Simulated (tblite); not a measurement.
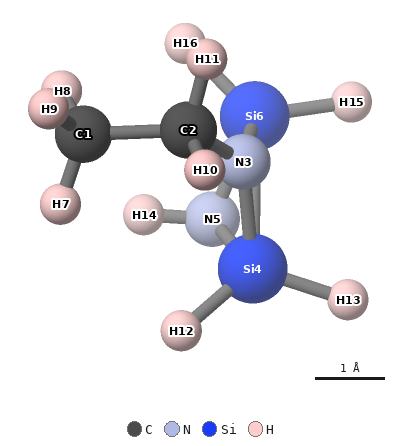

**Figure 1.** The starting structure (ball-and-stick view, seen at a tilt; atoms are numbered from 1 in the order of the input).

**Run report: C₂H₁₀N₂Si₂, geometry relaxation**

- system: C₂H₁₀N₂Si₂
- method: GFN2-xTB geometry optimisation, gas phase (tblite 0.8.0)

**The input**
```
{"job": {"xc": "GFN2-xTB", "basis": "xTB", "kind": "relax"}, "charge": 0, "multiplicity": 1}
C      1.882600    -0.167600     0.454700
C      1.104500     0.395100    -0.755900
N     -0.330900     0.309100    -0.670100
Si    -1.329700    -1.056700    -0.657800
N     -1.829800    -0.477500     0.882400
Si    -1.398100     1.104000     0.391000
H      1.672700    -1.226500     0.603400
H      1.630900     0.375800     1.381100
H      2.956100    -0.057000     0.292300
H      1.450300    -0.135300    -1.642700
H      1.405100     1.435600    -0.893100
H     -0.542600    -2.298000    -0.467600
H     -2.417800    -1.000200    -1.639800
H     -1.100600    -0.765200     1.517100
H     -2.498600     1.803300    -0.303300
H     -0.661600     1.770300     1.497000
```

The first line tells a small driver script what to run in tblite; the rest is the geometry in Å.

Hardware: 1 CPU thread, shared host.

Run as:
```bash
OMP_NUM_THREADS=1 python <driver script> task.json out
```

**Output**
```
step      E/eV     max force
  0    -508.98332    3.495
  1    -509.28126    1.186
  2    -509.33092    0.720
  3    -509.38599    0.801
  4    -509.44658    0.851
  5    -509.49926    0.779
  6    -509.56042    0.744
  7    -509.62367    0.763
  8    -509.68172    0.786
  9    -509.72796    0.690
 10    -509.75612    0.361
 11    -509.77698    0.341
 12    -509.79469    0.415
 13    -509.81121    0.472
 14    -509.81597    1.247
 15    -509.84602    0.657
 16    -509.87001    0.526
 17    -509.91448    1.390
 18    -509.91901    0.538
 19    -509.94798    0.390
 20    -509.96638    0.969
 21    -509.99236    0.890
 22    -510.03919    0.429
 23    -510.04842    1.074
 24    -510.07204    0.294
 25    -510.08237    0.301
 26    -510.11062    0.394
 27    -510.12378    0.295
 28    -510.13562    0.220
 29    -510.14426    0.252
 30    -510.15276    0.271
 31    -510.16880    0.374
 32    -510.19065    0.456
 33    -510.21727    0.423
 34    -510.23888    0.335
 35    -510.23969    1.302
 36    -510.26108    0.294
 37    -510.26697    0.200
 38    -510.27630    0.157
 39    -510.28030    0.162
 40    -510.28687    0.185
 41    -510.29458    0.235
 42    -510.30606    0.432
 43    -510.31634    0.313
 44    -510.32895    0.240
 45    -510.33495    0.195
 46    -510.34170    0.212
 47    -510.34543    0.142
 48    -510.34814    0.097
 49    -510.34973    0.093
 50    -510.35103    0.088
 51    -510.35231    0.077
 52    -510.35340    0.072
 53    -510.35419    0.068
 54    -510.35477    0.056
 55    -510.35522    0.052
 56    -510.35559    0.048
 57    -510.35593    0.054
 58    -510.35623    0.058
 59    -510.35646    0.048
 60    -510.35662    0.039
 61    -510.35671    0.027
 62    -510.35680    0.024
 63    -510.35688    0.027
 64    -510.35697    0.024
 65    -510.35704    0.020
 66    -510.35709    0.018
 67    -510.35714    0.019
 68    -510.35721    0.022
 69    -510.35728    0.017
 70    -510.35733    0.016
 71    -510.35736    0.013
 72    -510.35739    0.012
 73    -510.35741    0.012
 74    -510.35745    0.012
 75    -510.35747    0.010
 76    -510.35748    0.008
 77    -510.35749    0.009
 78    -510.35750    0.007
 79    -510.35750    0.006
 80    -510.35751    0.004
 81    -510.35751    0.004
 82    -510.35751    0.003
```

**Trajectory as extended XYZ (Å, eV, eV/Å), 12 frames, from step=0 to step=82**
```
16
Properties=species:S:1:pos:R:3:forces:R:3 step=0 energy=-508.98332
C     1.8826   -0.1676    0.4547   -0.1960   0.2350   0.2640
C     1.1045    0.3951   -0.7559    0.3300   0.1360  -0.2110
N    -0.3309    0.3091   -0.6701    2.7770   1.1570  -1.7790
Si   -1.3297   -1.0567   -0.6578    0.0370  -3.0180  -1.1760
N    -1.8298   -0.4775    0.8824   -2.0940  -1.1250   1.9190
Si   -1.3981    1.1040    0.3910   -0.0120   2.9730   1.4040
H     1.6727   -1.2265    0.6034   -0.0980   0.1120  -0.0560
H     1.6309    0.3758    1.3811   -0.0230  -0.2160  -0.4410
H     2.9561   -0.0570    0.2923   -0.1370   0.0270  -0.0900
H     1.4503   -0.1353   -1.6427   -0.0620  -0.2390  -0.1880
H     1.4051    1.4356   -0.8931   -0.1000   0.2250   0.0960
H    -0.5426   -2.2980   -0.4676   -0.3520   0.2180  -0.2970
H    -2.4178   -1.0002   -1.6398    0.2650  -0.0700   0.1740
H    -1.1006   -0.7652    1.5171   -0.3490  -0.2690   0.5470
H    -2.4986    1.8033   -0.3033    0.3890  -0.1870   0.2570
H    -0.6616    1.7703    1.4970   -0.3760   0.0410  -0.4220
16
Properties=species:S:1:pos:R:3:forces:R:3 step=7 energy=-509.62367
C     1.8649   -0.1453    0.4135   -0.0160  -0.0010   0.0520
C     1.1410    0.4311   -0.8251    0.2880  -0.1000   0.2050
N    -0.2979    0.3763   -0.7983   -0.1490  -0.3480   0.6620
Si   -1.2510   -1.1179   -0.6068    0.2630  -0.1990  -0.2820
N    -1.9291   -0.4905    0.9068    0.5280  -0.0200  -0.0160
Si   -1.3104    1.1102    0.4658    0.2050   0.3850   0.0000
H     1.6259   -1.1981    0.5689   -0.0310   0.0580  -0.1740
H     1.5824    0.3829    1.3249   -0.0310   0.0920  -0.1370
H     2.9476   -0.0527    0.2840   -0.2100  -0.0030  -0.0150
H     1.4935   -0.1554   -1.6872   -0.0710   0.3400  -0.0260
H     1.4496    1.4865   -0.9006   -0.0810  -0.2420  -0.2660
H    -0.5549   -2.4082   -0.5546   -0.0480   0.2550   0.0870
H    -2.3092   -1.0596   -1.5960   -0.0580  -0.0720  -0.1000
H    -1.3895   -0.8511    1.6859   -0.4950  -0.0860   0.1490
H    -2.3859    1.7977   -0.2181   -0.0940   0.1410  -0.0290
H    -0.6844    1.9032    1.5254    0.0000  -0.2010  -0.1090
16
Properties=species:S:1:pos:R:3:forces:R:3 step=14 energy=-509.81597
C     1.8705   -0.1291    0.3803   -0.0030   0.1200  -0.2390
C     1.1859    0.4461   -0.8603   -0.3550   0.0520  -0.0820
N    -0.2461    0.3430   -0.7189   -0.3080  -0.0770  -0.0520
Si   -1.1678   -1.1645   -0.5783    0.0280  -0.0550  -0.1090
N    -1.7893   -0.4920    0.9167   -0.1280  -0.4280   0.8830
Si   -1.2326    1.1246    0.5243    0.0220   0.0860  -0.0120
H     1.5658   -1.1720    0.4832    0.1740   0.1400   0.0720
H     1.5207    0.4316    1.2493    0.1850  -0.1460  -0.0660
H     2.9486   -0.0527    0.2854    0.0940  -0.0590   0.1220
H     1.4984   -0.0889   -1.7691   -0.0440  -0.0340   0.1760
H     1.4499    1.5030   -0.9997    0.0080  -0.0680   0.1120
H    -0.5070   -2.4776   -0.5710    0.0090   0.2780   0.1570
H    -2.2256   -1.1465   -1.6069    0.1890  -0.0090   0.1560
H    -1.9324   -0.9392    1.8372   -0.0710   0.5360  -1.1240
H    -2.3116    1.8620   -0.1546    0.1600  -0.0760   0.0910
H    -0.6351    1.9612    1.5709    0.0410  -0.2600  -0.0830
16
Properties=species:S:1:pos:R:3:forces:R:3 step=22 energy=-510.03919
C     1.9067   -0.0994    0.3252   -0.0420  -0.0490   0.0900
C     1.1409    0.4568   -0.8765   -0.1000   0.0190  -0.0700
N    -0.2892    0.3378   -0.7142    0.1580  -0.0940   0.1260
Si   -1.1537   -1.1806   -0.5407    0.0030  -0.0140  -0.0840
N    -1.7345   -0.5148    0.9604   -0.0850   0.0280   0.0680
Si   -1.2216    1.1043    0.5567   -0.0090   0.0270   0.0180
H     1.6368   -1.1385    0.4537   -0.0670  -0.2260   0.0320
H     1.5942    0.4327    1.2134   -0.0700   0.1160   0.1770
H     2.9900   -0.0470    0.2735    0.0420   0.1940  -0.3800
H     1.4176   -0.0860   -1.7837    0.1060  -0.0230  -0.0490
H     1.3749    1.5147   -1.0204    0.0930   0.0520   0.0040
H    -0.3840   -2.4021   -0.4105    0.0250  -0.1260   0.0550
H    -2.1568   -1.2069   -1.6032    0.0090  -0.1200  -0.0190
H    -2.3792   -0.8665    1.6502   -0.0620   0.0920  -0.1900
H    -2.2460    1.9084   -0.1041   -0.0170   0.0870   0.0730
H    -0.5038    1.7962    1.6088    0.0160   0.0390   0.1470
16
Properties=species:S:1:pos:R:3:forces:R:3 step=29 energy=-510.14426
C     1.9214   -0.0874    0.2967    0.0820   0.0100   0.0020
C     1.1177    0.4561   -0.8805   -0.0090  -0.0100   0.0160
N    -0.2958    0.3125   -0.6669    0.0470  -0.0280   0.0610
Si   -1.1402   -1.2152   -0.5012    0.0510   0.0330  -0.0730
N    -1.8131   -0.5089    0.9457   -0.1790   0.0260  -0.0170
Si   -1.2064    1.0938    0.6115    0.0520   0.0450  -0.0510
H     1.6920   -1.1382    0.4546    0.1110  -0.0080  -0.1100
H     1.6499    0.4351    1.2097    0.0850   0.1020  -0.0380
H     2.9764    0.0452    0.0877    0.1850  -0.0840   0.1490
H     1.4171   -0.0869   -1.7864   -0.1360   0.0580  -0.0020
H     1.3700    1.5160   -1.0171   -0.1280  -0.0500  -0.0410
H    -0.3219   -2.4017   -0.2762   -0.1040  -0.0210   0.0440
H    -2.0909   -1.3275   -1.6036    0.0240  -0.1160  -0.0460
H    -2.6591   -0.7646    1.4259    0.0140  -0.0100   0.0210
H    -2.1861    1.9828   -0.0083    0.0250   0.0970   0.0670
H    -0.4386    1.6977    1.6971   -0.1200  -0.0450   0.0200
16
Properties=species:S:1:pos:R:3:forces:R:3 step=37 energy=-510.26697
C     2.0508   -0.0468    0.2217   -0.0240   0.0080  -0.0400
C     1.0985    0.4514   -0.8738    0.0750  -0.0110   0.0330
N    -0.2777    0.2384   -0.5187    0.0930   0.0700   0.0040
Si   -1.1611   -1.2664   -0.4451   -0.0800   0.0820   0.0680
N    -2.0565   -0.4544    0.8253    0.0010   0.0400  -0.1960
Si   -1.2258    1.0803    0.6865   -0.0410  -0.0840  -0.0380
H     1.8838   -1.1102    0.3853    0.0220   0.0730   0.0050
H     1.8313    0.4839    1.1470    0.0670  -0.0580  -0.0550
H     3.0977    0.1077   -0.0419   -0.1270   0.0450  -0.0480
H     1.3145   -0.0706   -1.8122   -0.0160  -0.0370   0.0010
H     1.2673    1.5211   -1.0415   -0.0280   0.0070   0.0210
H    -0.3446   -2.4015   -0.0266   -0.0750  -0.0660   0.1070
H    -1.9508   -1.6003   -1.6346    0.0760   0.0940   0.0190
H    -3.0189   -0.6007    1.0745    0.0470  -0.0470   0.0990
H    -2.0602    2.1777    0.1869    0.0940  -0.0620  -0.0600
H    -0.4560    1.4994    1.8559   -0.0850  -0.0560   0.0800
16
Properties=species:S:1:pos:R:3:forces:R:3 step=44 energy=-510.32895
C     2.1565   -0.0070    0.1458   -0.0790  -0.0190   0.0440
C     1.0853    0.4412   -0.8481    0.0590   0.0340  -0.0500
N    -0.2438    0.1845   -0.3939   -0.0090  -0.0220   0.0390
Si   -1.1682   -1.2944   -0.3966   -0.0500   0.0340   0.0830
N    -2.2251   -0.3597    0.6186   -0.1640  -0.1560   0.0810
Si   -1.2427    1.0608    0.7400    0.0530  -0.0880  -0.0590
H     2.0541   -1.0723    0.3306    0.0720  -0.0650  -0.0580
H     2.0227    0.5028    1.0945   -0.0260   0.1060   0.0370
H     3.1493    0.2113   -0.2349    0.0570  -0.0450  -0.0280
H     1.2309   -0.0822   -1.7979    0.0810  -0.0240  -0.0630
H     1.1874    1.5141   -1.0344    0.0620   0.0820  -0.0130
H    -0.5482   -2.4326    0.2895   -0.0220   0.0420  -0.0240
H    -1.7601   -1.6779   -1.6727    0.0600   0.0300  -0.0880
H    -3.1834   -0.5058    0.8594   -0.1290  -0.0660   0.1280
H    -1.8670    2.2680    0.2281    0.0040   0.1430  -0.1150
H    -0.6554    1.2582    2.0605    0.0320   0.0160   0.0860
16
Properties=species:S:1:pos:R:3:forces:R:3 step=52 energy=-510.35340
C     2.1485   -0.0091    0.1499    0.0340  -0.0070   0.0050
C     1.0906    0.4440   -0.8553    0.0220   0.0000   0.0060
N    -0.2400    0.1835   -0.3925   -0.0420   0.0040  -0.0120
Si   -1.1805   -1.2861   -0.3980   -0.0190   0.0000  -0.0070
N    -2.2290   -0.3744    0.6476    0.0190  -0.0310  -0.0330
Si   -1.2512    1.0582    0.7313    0.0190  -0.0090  -0.0330
H     2.0502   -1.0781    0.3221   -0.0070   0.0080   0.0390
H     2.0052    0.5146    1.0921   -0.0060  -0.0320   0.0060
H     3.1497    0.1961   -0.2185    0.0430   0.0250  -0.0360
H     1.2553   -0.0739   -1.8075   -0.0520  -0.0480   0.0150
H     1.2074    1.5174   -1.0443   -0.0410   0.0230   0.0490
H    -0.5978   -2.4483    0.2754    0.0080   0.0120  -0.0310
H    -1.7257   -1.6057   -1.7153    0.0270  -0.0050  -0.0060
H    -3.1507   -0.5687    0.9857   -0.0360  -0.0070   0.0380
H    -1.8339    2.2614    0.1465    0.0090   0.0350  -0.0130
H    -0.7057    1.2781    2.0695    0.0230   0.0300   0.0130
16
Properties=species:S:1:pos:R:3:forces:R:3 step=59 energy=-510.35646
C     2.1532   -0.0104    0.1505   -0.0080  -0.0040   0.0090
C     1.0867    0.4395   -0.8485    0.0070   0.0030  -0.0010
N    -0.2427    0.1783   -0.3866   -0.0240   0.0170   0.0120
Si   -1.1882   -1.2862   -0.4050    0.0020  -0.0070   0.0270
N    -2.2324   -0.3758    0.6470    0.0150   0.0140  -0.0430
Si   -1.2549    1.0604    0.7266    0.0070  -0.0030   0.0170
H     2.0574   -1.0782    0.3308    0.0160  -0.0050  -0.0080
H     2.0100    0.5104    1.0939    0.0180   0.0080   0.0040
H     3.1506    0.2015   -0.2282   -0.0040  -0.0040   0.0050
H     1.2418   -0.0810   -1.8003    0.0030  -0.0090  -0.0070
H     1.1966    1.5148   -1.0300   -0.0050   0.0080  -0.0010
H    -0.6036   -2.4497    0.2615    0.0070  -0.0170  -0.0110
H    -1.7076   -1.6015   -1.7332   -0.0090   0.0050  -0.0050
H    -3.1433   -0.5767    1.0109   -0.0300  -0.0080   0.0130
H    -1.8186    2.2712    0.1331    0.0000  -0.0120  -0.0020
H    -0.7127    1.2923    2.0660    0.0050   0.0140  -0.0090
16
Properties=species:S:1:pos:R:3:forces:R:3 step=67 energy=-510.35714
C     2.1568   -0.0101    0.1510   -0.0020   0.0000  -0.0020
C     1.0854    0.4380   -0.8438    0.0090   0.0030  -0.0090
N    -0.2424    0.1753   -0.3786    0.0050   0.0030   0.0150
Si   -1.1894   -1.2883   -0.4031    0.0020   0.0060   0.0050
N    -2.2415   -0.3695    0.6336   -0.0020  -0.0010  -0.0060
Si   -1.2569    1.0610    0.7293    0.0070  -0.0020  -0.0040
H     2.0655   -1.0788    0.3294    0.0050   0.0040   0.0060
H     2.0190    0.5114    1.0952    0.0100  -0.0060   0.0000
H     3.1521    0.2030   -0.2324   -0.0010   0.0030   0.0000
H     1.2385   -0.0825   -1.7959    0.0030  -0.0140  -0.0080
H     1.1922    1.5131   -1.0281    0.0020   0.0100   0.0090
H    -0.6084   -2.4600    0.2543   -0.0020   0.0100  -0.0010
H    -1.7038   -1.5969   -1.7352   -0.0100   0.0010  -0.0010
H    -3.1428   -0.5798    1.0168   -0.0160  -0.0060   0.0090
H    -1.8149    2.2703    0.1278   -0.0060  -0.0060   0.0020
H    -0.7170    1.3029    2.0685   -0.0030  -0.0060  -0.0150
16
Properties=species:S:1:pos:R:3:forces:R:3 step=74 energy=-510.35745
C     2.1640   -0.0089    0.1494    0.0100  -0.0030   0.0050
C     1.0866    0.4366   -0.8405    0.0050  -0.0020   0.0020
N    -0.2384    0.1708   -0.3681   -0.0030   0.0020  -0.0050
Si   -1.1926   -1.2876   -0.4024    0.0080   0.0010   0.0010
N    -2.2524   -0.3644    0.6219    0.0010   0.0020   0.0010
Si   -1.2604    1.0603    0.7285    0.0050  -0.0020   0.0020
H     2.0762   -1.0776    0.3291    0.0040  -0.0040  -0.0020
H     2.0313    0.5109    1.0950    0.0000   0.0060   0.0010
H     3.1574    0.2064   -0.2381   -0.0090   0.0000  -0.0040
H     1.2365   -0.0855   -1.7927    0.0010   0.0040   0.0010
H     1.1904    1.5124   -1.0245    0.0010  -0.0050   0.0010
H    -0.6142   -2.4588    0.2571   -0.0020   0.0000   0.0010
H    -1.7058   -1.5933   -1.7353   -0.0070  -0.0040  -0.0090
H    -3.1477   -0.5806    1.0161   -0.0030   0.0000   0.0030
H    -1.8166    2.2688    0.1251   -0.0070   0.0050  -0.0010
H    -0.7219    1.2994    2.0679   -0.0040   0.0000   0.0000
16
Properties=species:S:1:pos:R:3:forces:R:3 step=82 energy=-510.35751
C     2.1653   -0.0097    0.1506    0.0010   0.0000   0.0010
C     1.0876    0.4357   -0.8392    0.0010   0.0000   0.0000
N    -0.2385    0.1710   -0.3689    0.0000   0.0000   0.0000
Si   -1.1935   -1.2871   -0.4041    0.0010   0.0010   0.0010
N    -2.2524   -0.3642    0.6214   -0.0020   0.0000   0.0020
Si   -1.2610    1.0608    0.7274    0.0020   0.0000   0.0000
H     2.0795   -1.0785    0.3304    0.0000   0.0000   0.0010
H     2.0333    0.5112    1.0957    0.0010  -0.0010   0.0010
H     3.1574    0.2067   -0.2393    0.0000   0.0010   0.0000
H     1.2385   -0.0857   -1.7916   -0.0010   0.0010  -0.0010
H     1.1924    1.5115   -1.0224   -0.0010  -0.0010  -0.0020
H    -0.6147   -2.4585    0.2547   -0.0010   0.0000  -0.0010
H    -1.7107   -1.5928   -1.7360    0.0000   0.0000   0.0000
H    -3.1463   -0.5814    1.0189    0.0010   0.0000  -0.0010
H    -1.8217    2.2681    0.1245    0.0000  -0.0010   0.0000
H    -0.7227    1.3018    2.0665   -0.0020   0.0000  -0.0010
```

**Key numbers**

- outcome: converged
- total energy: −510.3575 eV
- peak memory: 0.18 GiB

Run time: the GFN2-xTB geometry optimisation behind this (16 atoms in its input) took 0.43 s of wall time on one thread of Intel Xeon 6975P-C. The machine was shared with other jobs, which can slow a run.
